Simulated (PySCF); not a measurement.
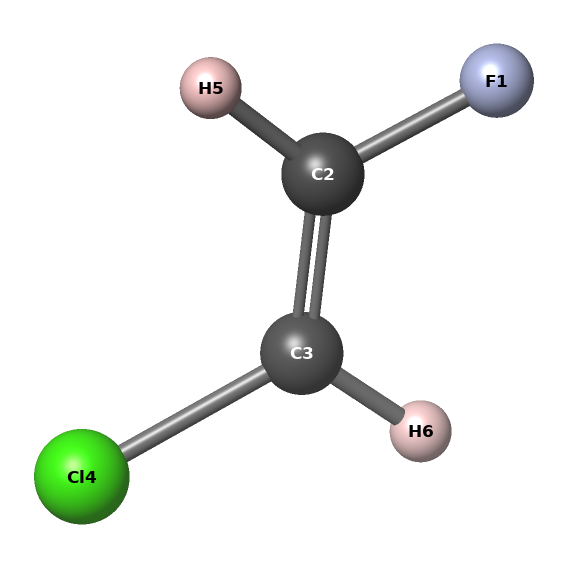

Computed geometry: GFN2-xTB optimisation. No frequency run is at hand to confirm it as a minimum. Properties computed with B3LYP/pcJ-1 indirect spin-spin coupling, non-relativistic, gas phase (PySCF 2.14.0). Isotopes: 13C, 19F, 1H.

Give the spin–spin coupling constants of these pairs, with the number of bonds between them: C2/C3, F1/H5, C2/H6, C3/H5, F1/H6, H5/H6.

| pair | bonds apart | J (Hz) |
| --- | --- | --- |
| C2, C3 | 1 | 114.1 |
| F1, H5 | 2 | 84.0 |
| C2, H6 | 2 | −1.2 |
| C3, H5 | 2 | 10.1 |
| F1, H6 | 3 | 9.0 |
| H5, H6 | 3 | 11.7 |

Density functionals are unreliable for couplings to fluorine, so those rows may be far off.

Timing: the B3LYP/pcJ-1 indirect spin-spin coupling run behind this (6 atoms in its input) needed 12 s on one thread (processor not recorded).
